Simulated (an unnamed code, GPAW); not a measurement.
**Ta2CS2 MXene bilayer, AB: converging a work function**

How do cutoff, mesh, smearing and the dipole layer change the work function of Ta2CS2 MXene bilayer, AB?

Calculated with GPAW 26.7.0 and the unnamed code; unnamed-code plane waves; layer without images along its normal, relaxation of atoms and in-plane cell, with D3(BJ) dispersion; PAW set soft_1, in the first sound run; inputs show where later runs differ.

**1. Starting point**

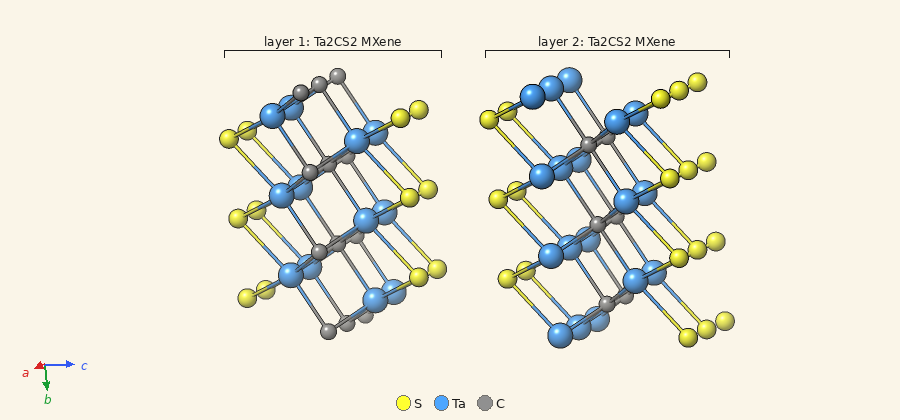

The cell as given, from the side, with the c axis across the page (sulfur yellow, tantalum blue, carbon grey). 2×3×1 cells are drawn. Bonds to atoms that aren't drawn are left out. Some periodic images of atoms are drawn too.

The cell holds 10 atoms: 4 S, 4 Ta and 2 C. Its edges and angles: a = 3.226 Å, b = 3.226 Å, c = 33.233 Å, α = 90.0°, β = 90.0°, γ = 120.0°. Regions: layer 1: Ta2CS2 MXene, 5 atoms (2 S, 2 Ta and 1 C); layer 2: Ta2CS2 MXene, 5 atoms (2 S, 2 Ta and 1 C). Vacuum lies along c.

Structure file:

```cif
data_structure
_symmetry_space_group_name_H-M 'P 1'
_symmetry_Int_Tables_number 1
_cell_length_a 3.2261
_cell_length_b 3.2261
_cell_length_c 33.2328
_cell_angle_alpha 90.000
_cell_angle_beta 90.000
_cell_angle_gamma 120.000
_cell_volume 299.54
loop_
_atom_site_label
_atom_site_type_symbol
_atom_site_fract_x
_atom_site_fract_y
_atom_site_fract_z
_atom_site_occupancy
S1 S 0.33333 0.66667 0.27082 1
Ta2 Ta 0.66667 0.33333 0.32454 1
C3 C 0.00000 0.00000 0.36284 1
Ta4 Ta 0.33333 0.66667 0.40114 1
S5 S 0.66667 0.33333 0.45486 1
S6 S 0.66667 0.33333 0.54514 1
Ta7 Ta 0.00000 0.00000 0.59886 1
C8 C 0.33333 0.66667 0.63716 1
Ta9 Ta 0.66667 0.33333 0.67546 1
S10 S 0.00000 0.00000 0.72918 1
```

**2. Relaxation**

Forces are removed first; all later runs use this geometry.

input.yaml reads:

```yaml
crystal:
  lattice:
    - [3.22608, 0.0, 0.0]
    - [-1.61304, 2.7938672346, 0.0]
    - [0.0, 0.0, 33.2327961502]
  atoms:
    - { symbol: S, position: [0.3333333333, 0.6666666667, 0.2708168148] }
    - { symbol: Ta, position: [0.6666666667, 0.3333333333, 0.3245370558] }
    - { symbol: C, position: [0.0, 0.0, 0.3628403395] }
    - { symbol: Ta, position: [0.3333333333, 0.6666666667, 0.4011436232] }
    - { symbol: S, position: [0.6666666667, 0.3333333333, 0.4548638642] }
    - { symbol: S, position: [0.6666666667, 0.3333333333, 0.5451361358] }
    - { symbol: Ta, position: [0.0, 0.0, 0.5988563768] }
    - { symbol: C, position: [0.3333333333, 0.6666666667, 0.6371596605] }
    - { symbol: Ta, position: [0.6666666667, 0.3333333333, 0.6754629442] }
    - { symbol: S, position: [0.0, 0.0, 0.7291831852] }
  periodic: [true, true, false]
kpoints:
  mp_grid: { grid: [12, 12, 1] }
hamiltonian:
  xc: pbe
  dispersion: d3bj
  pseudopotentials: { kind: paw, paw: { folder: soft_1 } }
scf:
  occupations: { method: fermi_dirac, width: 0.05 }
relax:
  f_tol: 0.01
  max_steps: 90
  cell: {}
```

On the command line:

```bash
dft run input.yaml --threads 4 --pin off --max-ram 8192MiB --backend cpu --events-out ev --progress --plain --runs-dir out
```

Numbers of over 12 decimals in the logs are rounded to 6 here.

What it wrote:

```text
Warning: crystal.periodic: the lattice vector that does not repeat stood 0.000° off the slab's normal, 33.233 Å along it as the deck builds it. The run solves the slab on a vector along the normal, 54.266 Å long, with every atom where it was (on the deck's vector they left 18.00 Å outside them, and the widest stretch free of ions among them is 3.00 Å). A fractional position that the run reports is one of the run's ce [...]
crystal.periodic: the lattice vector that does not repeat stood 0.000° off the slab's normal, 33.233 Å along it as the deck builds it. The run solves the slab on a vector along the normal, 54.266 Å long, with every atom where it was (on the deck's vector they left 18.00 Å outside them, and the widest stretch free of ions among them is 3.00 Å). A fractional position that the run reports is one of the run's cell, which [...]
Engine: dft, x86_64-unknown-linux-gnu
Pseudopotentials: kind: paw
Pseudopotential: S, paw, valence charge 6, recommended cutoff 420 eV (normal), soft_1/S.paw
Pseudopotential: Ta, paw, valence charge 13, recommended cutoff 420 eV (normal), soft_1/Ta.paw
Pseudopotential: C, paw, valence charge 4, recommended cutoff 420 eV (normal), soft_1/C.paw
Functional definition: PBE
  parameter kappa = 0.804
  parameter beta = 0.066725
  exchange = pbe_x(kappa = kappa, mu = beta*pi^2/3)
  correlation = pbe_c(beta = beta)
Crystal: 10 atoms, lattice volume = 489.109 Å³
Basis set: ecut = 420 eV, 9721 PW (Γ), exchange–correlation on 48×48×750 points (8 copies of the dense FFT grid, shifted against one another)
Bands: 52, of which v1, the nominal top of the filled ones, is band 42 counted from 1 (41 counted from 0)
Symmetry: 12 space group operations
Space group: P-3m1 (ITA 164), of the structure as read, at distance tolerance 7.9e-5 Å
k-points: 19 of 144
Non-local potential: S, projectors of the file, l = 0: 2, l = 1: 2, l = 2: 1
Non-local potential: Ta, projectors of the file, l = 0: 3, l = 1: 2, l = 2: 2, l = 3: 1
Non-local potential: C, projectors of the file, l = 0: 2, l = 1: 2, l = 2: 1
PAW form: soft (Blöchl's): semilocal exchange-correlation on the pseudo side does not see the compensation charge
PAW one-centre angular grid: S, 110 points (default); XC on 64 Gauss nodes
PAW one-centre angular grid: Ta, 590 points (default); XC on 64 Gauss nodes
PAW one-centre angular grid: C, 110 points (default); XC on 64 Gauss nodes
Initial density: superposition of atomic densities (neutral atoms: chi_scale 0, normalization atom)
Initial wavefunctions: pseudopotential atomic-orbital guess
Functional: x = pbe(κ = 0.804, μ = 0.219515), c = pbe(β = 0.066725)
SCF iter   1: F=—  HF=-43860.541023 eV  |F-HF|=—  |Δ(HF+E_count)|=         —  Δρ=5.12e-2  dr2=2.12e1  ethr=3.10e-3  ⟨swp⟩=13.5  Hψ=6640  notcnv=0  defer=5
preconditioner: auto → LDOS  [metal: Δε(μ)=0.030 eV  Ē_g=8.448 eV  σ=0.050 eV  W_gap=0.15  n_scr=34 (ndim 8)  ℏωp=12.1 eV  f_vac=0.652  D(μ)=3.14/eV (n_scr^D=18)  β→1.0]
SCF iter   2: F=—  HF=-43857.765983 eV  |F-HF|=—  |Δ(HF+E_count)|=    2.78e0  Δρ=4.04e-2  dr2=1.04e1  ethr=3.10e-3  ⟨swp⟩=6.6  Hψ=3358  notcnv=0  defer=50
SCF iter   3: F=—  HF=-43855.206558 eV  |F-HF|=—  |Δ(HF+E_count)|=    2.56e0  Δρ=4.32e-3  dr2=1.02e-1  ethr=3.10e-3  ⟨swp⟩=5.4  Hψ=2867  notcnv=0  defer=51
SCF iter   4: F=—  HF=-43855.200712 eV  |F-HF|=—  |Δ(HF+E_count)|=   5.85e-3  Δρ=1.48e-3  dr2=2.11e-2  ethr=1.21e-4  ⟨swp⟩=3.9  Hψ=2684  notcnv=0  defer=51
SCF iter   5: F=—  HF=-43855.194946 eV  |F-HF|=—  |Δ(HF+E_count)|=   5.77e-3  Δρ=3.91e-4  dr2=4.30e-4  ethr=2.51e-5  ⟨swp⟩=3.5  Hψ=2260  notcnv=0  defer=51
SCF iter   6: F=—  HF=-43855.195002 eV  |F-HF|=—  |Δ(HF+E_count)|=   5.59e-5  Δρ=1.08e-4  dr2=2.35e-5  ethr=5.12e-7  ⟨swp⟩=3.9  Hψ=2355  notcnv=0  defer=51
SCF iter   7: F=—  HF=-43855.194640 eV  |F-HF|=—  |Δ(HF+E_count)|=   3.62e-4  Δρ=2.75e-5  dr2=5.46e-6  ethr=2.80e-8  ⟨swp⟩=3.4  Hψ=2319  notcnv=0  defer=51
SCF iter   8: F=—  HF=-43855.194641 eV  |F-HF|=—  |Δ(HF+E_count)|=   9.99e-7  Δρ=9.06e-6  dr2=2.12e-7  ethr=6.50e-9  ⟨swp⟩=3.3  Hψ=2017  notcnv=0  defer=51
SCF iter   9: F=—  HF=-43855.194641 eV  |F-HF|=—  |Δ(HF+E_count)|=   1.27e-7  Δρ=4.92e-6  dr2=1.33e-7  ethr=1.19e-10  ⟨swp⟩=8.3  Hψ=5366  notcnv=0
SCF iter  10: F=-43855.194641 eV  HF=-43855.194641 eV  |F-HF|=3.66e-9  |Δ(HF+E_count)|=   1.62e-8  Δρ=1.05e-6  dr2=4.15e-9  ethr=1.19e-10  ⟨swp⟩=6.1  Hψ=3996  notcnv=0
SCF 1 converged in 10 iterations: F = -43855.194641 eV  dr2 = 4.15e-9
  greatest PAW one-centre occupation: 0.999 electrons in one spin orbital (limit 2), on the Ta atom at site 6 (counted from 0), in its partial waves of l = 0
relax step   1: F+E_penalty+E_count = -43855.19464131 eV  Δ(F+E_penalty+E_count) = +0.000e0 eV  max|allowed force component| = 2.234e0 eV/Å  Δτ_max = 0.0000 Å  P = -10.195 N/m  Ω = 489.109 Å³  fix = [c, alpha, beta]  reactions: c -0.000 N/m  (10 SCF iters, dr2 threshold 1.00e-7 eV, accepted)
Crystal: 10 atoms, lattice volume = 487.136 Å³
Basis set: ecut = 420 eV, 9697 PW (Γ), exchange–correlation on 48×48×750 points (8 copies of the dense FFT grid, shifted against one another)
Initial density: handed on by an earlier stage of this run
Initial wavefunctions: those handed on with the density
iter 1 solved again at ethr=6.92e-4 eV; its pass at ethr=3.10e-3 eV (dr2=5.82e-1 eV) is discarded
SCF iter   1: F=—  HF=-43856.219819 eV  |F-HF|=—  |Δ(HF+E_count)|=         —  Δρ=7.07e-3  dr2=6.09e-1  ethr=6.92e-4  ⟨swp⟩=2.8  Hψ=7814  notcnv=0
preconditioner: auto → LDOS  [metal: Δε(μ)=0.099 eV  Ē_g=8.102 eV  σ=0.050 eV  W_gap=0.45  n_scr=34 (ndim 8)  ℏωp=12.1 eV  f_vac=0.664  D(μ)=3.19/eV (n_scr^D=18)  β→1.0]
SCF iter   2: F=—  HF=-43856.174432 eV  |F-HF|=—  |Δ(HF+E_count)|=   4.54e-2  Δρ=3.20e-3  dr2=2.00e-1  ethr=6.92e-4  ⟨swp⟩=5.2  Hψ=2291  notcnv=0  defer=1
SCF iter   3: F=—  HF=-43856.137892 eV  |F-HF|=—  |Δ(HF+E_count)|=   3.65e-2  Δρ=6.97e-4  dr2=5.54e-3  ethr=2.38e-4  ⟨swp⟩=3.9  Hψ=2203  notcnv=0  defer=19
SCF iter   4: F=—  HF=-43856.137578 eV  |F-HF|=—  |Δ(HF+E_count)|=   3.14e-4  Δρ=1.70e-4  dr2=1.16e-4  ethr=6.59e-6  ⟨swp⟩=3.3  Hψ=2193  notcnv=0  defer=19
SCF iter   5: F=—  HF=-43856.137224 eV  |F-HF|=—  |Δ(HF+E_count)|=   3.54e-4  Δρ=5.73e-5  dr2=1.87e-5  ethr=1.38e-7  ⟨swp⟩=3.8  Hψ=2448  notcnv=0  defer=19
SCF iter   6: F=-43856.137218 eV  HF=-43856.137219 eV  |F-HF|=3.07e-7  |Δ(HF+E_count)|=   5.26e-6  Δρ=1.27e-5  dr2=8.95e-7  ethr=1.19e-9  ⟨swp⟩=6.4  Hψ=6535  notcnv=0
SCF 2 converged in 6 iterations: F = -43856.137218 eV  dr2 = 8.95e-7
[...]
SCF iter   1: F=—  HF=-43856.259559 eV  |F-HF|=—  |Δ(HF+E_count)|=         —  Δρ=7.06e-3  dr2=3.16e-1  ethr=3.83e-4  ⟨swp⟩=3.6  Hψ=7479  notcnv=0  defer=1
preconditioner: auto → LDOS  [metal: Δε(μ)=0.102 eV  Ē_g=8.137 eV  σ=0.050 eV  W_gap=0.44  n_scr=34 (ndim 8)  ℏωp=12.0 eV  f_vac=0.671  D(μ)=2.99/eV (n_scr^D=16)  β→1.0]
SCF iter   2: F=—  HF=-43856.220583 eV  |F-HF|=—  |Δ(HF+E_count)|=   3.90e-2  Δρ=2.59e-3  dr2=6.31e-2  ethr=3.76e-4  ⟨swp⟩=3.2  Hψ=2006  notcnv=0  defer=2
SCF iter   3: F=—  HF=-43856.207060 eV  |F-HF|=—  |Δ(HF+E_count)|=   1.35e-2  Δρ=9.51e-4  dr2=9.82e-3  ethr=7.51e-5  ⟨swp⟩=3.9  Hψ=2699  notcnv=0
SCF iter   4: F=—  HF=-43856.204411 eV  |F-HF|=—  |Δ(HF+E_count)|=   2.65e-3  Δρ=2.20e-4  dr2=7.78e-4  ethr=1.17e-5  ⟨swp⟩=3.9  Hψ=2378  notcnv=0
SCF iter   5: F=—  HF=-43856.203940 eV  |F-HF|=—  |Δ(HF+E_count)|=   4.71e-4  Δρ=4.11e-5  dr2=4.71e-5  ethr=9.26e-7  ⟨swp⟩=3.5  Hψ=2082  notcnv=0
SCF iter   6: F=-43856.203942 eV  HF=-43856.203941 eV  |F-HF|=2.41e-7  |Δ(HF+E_count)|=   1.24e-6  Δρ=9.14e-6  dr2=3.67e-7  ethr=1.19e-9  ⟨swp⟩=7.3  Hψ=6824  notcnv=0
SCF 3 converged in 6 iterations: F = -43856.203942 eV  dr2 = 3.67e-7
  greatest PAW one-centre occupation: 0.999 electrons in one spin orbital (limit 2), on the Ta atom at site 8 (counted from 0), in its partial waves of l = 0
relax step   3: F+E_penalty+E_count = -43856.20394172 eV  Δ(F+E_penalty+E_count) = -6.672e-2 eV  max|allowed force component| = 2.737e-1 eV/Å  Δτ_max = 0.1791 Å  P = -0.279 N/m  Ω = 500.525 Å³  energy of the carried Pulay correction = -1.527e-3 eV  fix = [c, alpha, beta]  reactions: c -0.000 N/m  (6 SCF iters, dr2 threshold 1.00e-6 eV, accepted)
[...]
relax step   4: F+E_penalty+E_count = -43856.21121303 eV  Δ(F+E_penalty+E_count) = -7.271e-3 eV  max|allowed force component| = 3.556e-2 eV/Å  Δτ_max = 0.0251 Å  P = +0.238 N/m  Ω = 498.202 Å³  energy of the carried Pulay correction = -1.219e-3 eV  fix = [c, alpha, beta]  reactions: c +0.000 N/m  (5 SCF iters, dr2 threshold 1.00e-6 eV, accepted)
[...]
relax step   5: F+E_penalty+E_count = -43856.21127046 eV  Δ(F+E_penalty+E_count) = -5.743e-5 eV  max|allowed force component| = 1.121e-2 eV/Å  Δτ_max = 0.0014 Å  P = +0.045 N/m  Ω = 498.512 Å³  energy of the carried Pulay correction = -1.260e-3 eV  fix = [c, alpha, beta]  reactions: c +0.000 N/m  (4 SCF iters, dr2 threshold 7.90e-8 eV, accepted)
[...]
relax step   6: F+E_penalty+E_count = -43856.21126713 eV  Δ(F+E_penalty+E_count) = +3.333e-6 eV  max|allowed force component| = 3.571e-3 eV/Å  Δτ_max = 0.0020 Å  P = +0.007 N/m  Ω = 498.604 Å³  energy of the carried Pulay correction = -1.273e-3 eV  fix = [c, alpha, beta]  reactions: c +0.000 N/m  (6 SCF iters, dr2 threshold 7.86e-9 eV, accepted)
Initial wavefunctions: pseudopotential atomic-orbital guess (no wavefunctions were taken with the density)
iter 1 solved again at ethr=6.90e-7 eV; its pass at ethr=3.10e-3 eV (dr2=5.79e-4 eV) is discarded
SCF iter   1: F=—  HF=-43856.212539 eV  |F-HF|=—  |Δ(HF+E_count)|=         —  Δρ=3.93e-5  dr2=5.64e-7  ethr=6.90e-7  ⟨swp⟩=6.7  Hψ=11928  notcnv=0
eigensolver tolerance schedule: the retry pair's looser diagonalisation over-reported the residual by 1026.77 of it (diagonalisation noise at 0.30 of the residual, at the tolerance the schedule requests for it); recorded, not acted on — ethr = c·dr2/N_el stays at c = 1.0e-1
SCF iter   2: F=—  HF=-43856.212744 eV  |F-HF|=—  |Δ(HF+E_count)|=   2.05e-4  Δρ=5.19e-6  dr2=1.44e-7  ethr=6.71e-10  ⟨swp⟩=5.5  Hψ=3613  notcnv=0
SCF iter   3: F=—  HF=-43856.212742 eV  |F-HF|=—  |Δ(HF+E_count)|=   1.75e-6  Δρ=1.51e-6  dr2=1.36e-8  ethr=1.71e-10  ⟨swp⟩=4.0  Hψ=2479  notcnv=0
SCF iter   4: F=—  HF=-43856.212744 eV  |F-HF|=—  |Δ(HF+E_count)|=   1.60e-6  Δρ=2.62e-7  dr2=3.48e-10  ethr=1.62e-11  ⟨swp⟩=3.3  Hψ=1847  notcnv=0
SCF iter   5: F=—  HF=-43856.212744 eV  |F-HF|=—  |Δ(HF+E_count)|=   1.36e-7  Δρ=6.67e-8  dr2=3.38e-11  ethr=1.00e-12  ⟨swp⟩=3.1  Hψ=2277  notcnv=0
SCF iter   6: F=-43856.212744 eV  HF=-43856.212744 eV  |F-HF|=1.38e-9  |Δ(HF+E_count)|=   7.87e-9  Δρ=1.70e-8  dr2=1.58e-12  ethr=1.00e-12  ⟨swp⟩=11.2  Hψ=7497  notcnv=0
SCF 7 converged in 6 iterations: F = -43856.212744 eV  dr2 = 1.58e-12
relax step   7: F+E_penalty+E_count = -43856.21274407 eV  Δ(F+E_penalty+E_count) = -1.477e-3 eV  max|allowed force component| = 3.642e-3 eV/Å  Δτ_max = 0.0000 Å  P = +0.035 N/m  Ω = 498.604 Å³  fix = [c, alpha, beta]  reactions: c +0.000 N/m  stress off target by 3.46e-2 N/m on what of the cell is left free  SCF on the basis re-selected at this cell (its energy is not comparable with the rows above)  (6 SCF iters)
basis re-selected at this cell: Δ(F+E_penalty+E_count) = -1.477e-3 eV, ΔP = +0.028 N/m vs the last step (what re-selecting the basis moved, of the pressure what is left beyond the Pulay correction that the steps carried, after the strain that the cell walked since its last selection, with what the two solves' SCF thresholds leave and, on support functions, any second-order correction that the steps lacked; it is no m [...]
SCF converged after 6 iterations
Free energy (F): -43856.212744 eV
Harris-Foulkes:  -43856.212744 eV  (|F-HF|=1.38e-9)
Internal energy: -43856.186667 eV  (E = F + TS)
E sigma→0 (E₀):  -43856.199705 eV
Entropy (-TS):   -0.026077 eV (-2.608 meV/atom)
Fermi energy:    -5.353841 eV
--- Per-component energies (eV) ---
  E_band       = -2145.189745
  E_kinetic    = 2168.696766
  E_local      = -561903.021320  (includes V_loc(G=0)·N_el)
  E_nonlocal   = 142.587181
  E_hartree    = 279649.611464
  E_xc         = -1737.962386
  E_vxc        = -1385.837907  (∫ρ·V_xc dr)
  E_paw        = -35853.138263  (= ΣΔE_a)
  E_vpaw       = -466.837303  (= ΣTr[D̂ρ^β])
  E_aug_tail   = 0.000414  (compensation charges beyond the density's cutoff)
  E_ewald      = 273680.804892
  E_disp       = -3.765414  (pairwise vdW)
  E_smearing   = -0.026077  (= −TS)
  E_closure    = 0.000000  (closes the sum)
  Σ components = -43856.212744   (vs F -43856.212744, Δ=0.00e0)
--- Forces (eV/Å), atoms counted from 1 ---
  atom   1  S     -0.00000000    -0.00000000    -0.00157827
  atom   2  Ta    -0.00000000    -0.00000000     0.00364152
  atom   3  C     -0.00000000    -0.00000000    -0.00352178
  atom   4  Ta     0.00000000     0.00000000     0.00080371
  atom   5  S      0.00000000     0.00000000     0.00018888
  atom   6  S     -0.00000000    -0.00000000    -0.00018888
  atom   7  Ta     0.00000000    -0.00000000    -0.00080371
  atom   8  C      0.00000000     0.00000000     0.00352178
  atom   9  Ta     0.00000000     0.00000000    -0.00364152
  atom  10  S      0.00000000     0.00000000     0.00157827
  max |Σ_I F_I| component: 5.78e-18 eV/Å
--- 2D stress c σ (N/m, compression-positive) ---
        0.034619       0.000000      -0.000000
        0.000000       0.034619       0.000000
       -0.000000       0.000000       0.000000
  P = ½ c Tr σ = 0.0346 N/m
--- Relaxed structure (6 steps of the walk, 6 accepted, 1 SCFs on fresh bases) ---
  F+E_penalty+E_count = -43856.21274407 eV   max|allowed force component| = 3.642e-3 eV/Å   (the final SCF, on the basis selected at the relaxed cell)
  cell:  # Å, volume = 498.6041 Å³
    - [3.257244, 0.0, 0]
    - [-1.628622, 2.820856, 0]
    - [0, 0, 54.265592]
  atoms:
    - { symbol: S, position: [0.333333, 0.666667, 0.172094] }
    - { symbol: Ta, position: [0.666667, 0.333333, 0.202080] }
    - { symbol: C, position: [9.529062008698755e-18, 1.1102230246493905e-17, 0.223880] }
    - { symbol: Ta, position: [0.333333, 0.666667, 0.245749] }
    - { symbol: S, position: [0.666667, 0.333333, 0.275633] }
    - { symbol: S, position: [0.666667, 0.333333, 0.336777] }
    - { symbol: Ta, position: [5.739451173326184e-18, 1.1102230246493905e-17, 0.366661] }
    - { symbol: C, position: [0.333333, 0.666667, 0.388530] }
    - { symbol: Ta, position: [0.666667, 0.333333, 0.410330] }
    - { symbol: S, position: [-7.541785079634509e-18, 1.1102230246493891e-17, 0.440316] }
```

It took 94 s on 4 threads of Intel Xeon Platinum 8259CL at 2.50GHz (Skylake/Cascade Lake), shared host; peak memory 1.2 GiB; 6 min of CPU time.

Relaxation path:

| step | energy less that of the first step (eV) | largest force component (eV/Å) | volume (Å³) |
| --- | --- | --- | --- |
| 1 | 0.0000 | 2.2343 | 489.11 |
| 2 | -0.9426 | 0.3303 | 487.14 |
| 3 | -1.0093 | 0.2737 | 500.52 |
| 4 | -1.0166 | 0.0356 | 498.20 |
| 5 | -1.0166 | 0.0112 | 498.51 |
| 6 | -1.0166 | 0.0036 | 498.60 |
| 7* | -1.0181 | 0.0036 | 498.60 |

Relaxation steps marked * repeat the geometry before them on a plane-wave basis chosen anew for their cell, so energy and pressure can jump there.

The run keeps the 12 symmetry operations that it works with, so distortions that break them were not tested.

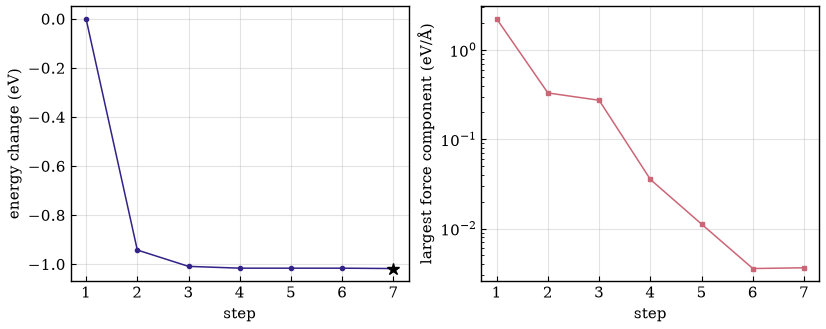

Energy and largest force along the relaxation. Stars mark steps on a basis chosen anew.

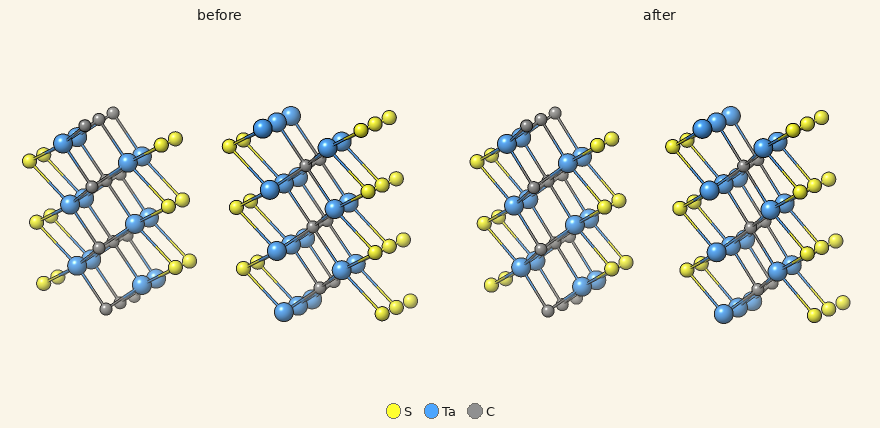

The structure before and after the relaxation, drawn at the same scale. Bonds to atoms that aren't drawn are left out.

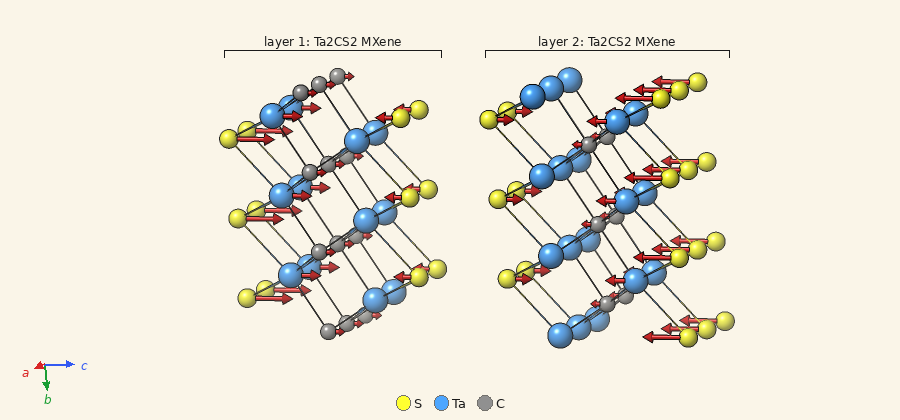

Displacements in the relaxation, exaggerated, measured against the changing cell; the longest in the cell stands for 0.34 Å. Bonds to atoms that aren't drawn are left out. 2×3×1 cells are drawn. Some periodic images of atoms are drawn too.

```
cell as run  before  after  change
      a (Å)   3.226  3.257  +1.0 %
      b (Å)   3.226  3.257  +1.0 %
```

The atoms that moved most (Å, along periodic axes as changes of fractional coordinates times the final cell, across vacuum about the mean position):

| atom | dx | dy | dz | length |
| --- | --- | --- | --- | --- |
| S1 | 0.000 | 0.000 | 0.339 | 0.339 |
| S10 | 0.000 | 0.000 | -0.339 | 0.339 |
| Ta2 | 0.000 | 0.000 | 0.181 | 0.181 |
| Ta9 | 0.000 | 0.000 | -0.181 | 0.181 |
| S6 | 0.000 | 0.000 | 0.159 | 0.159 |
| S5 | 0.000 | 0.000 | -0.159 | 0.159 |
| C8 | 0.000 | 0.000 | -0.091 | 0.091 |
| C3 | 0.000 | 0.000 | 0.091 | 0.091 |

Final coordinates:

```cif
data_structure
_symmetry_space_group_name_H-M 'P 1'
_symmetry_Int_Tables_number 1
_cell_length_a 3.2572
_cell_length_b 3.2572
_cell_length_c 54.2656
_cell_angle_alpha 90.000
_cell_angle_beta 90.000
_cell_angle_gamma 120.000
_cell_volume 498.60
loop_
_atom_site_label
_atom_site_type_symbol
_atom_site_fract_x
_atom_site_fract_y
_atom_site_fract_z
_atom_site_occupancy
S1 S 0.33333 0.66667 0.17209 1
Ta2 Ta 0.66667 0.33333 0.20208 1
C3 C 0.00000 0.00000 0.22388 1
Ta4 Ta 0.33333 0.66667 0.24575 1
S5 S 0.66667 0.33333 0.27563 1
S6 S 0.66667 0.33333 0.33678 1
Ta7 Ta 0.00000 0.00000 0.36666 1
C8 C 0.33333 0.66667 0.38853 1
Ta9 Ta 0.66667 0.33333 0.41033 1
S10 S 0.00000 0.00000 0.44032 1
```

This step gave:

```
free energy         : -43856.2127 eV
smearing term TS    : 0.02608 eV
symmetry operations : 12
```

The relaxation lowered the energy of the cell by 1.02 eV.

(Continued in part 2 of 3.)

[Logs are printed without paths, hosts, clocks, repeated set-up lines and the standing remarks that a program may print on its own settings, such as how far it seeks lower states.]

[Hosts, paths, dates, database ids (printed as entryN), source tags and the programs' standing remarks are cut or masked in the printed files.]
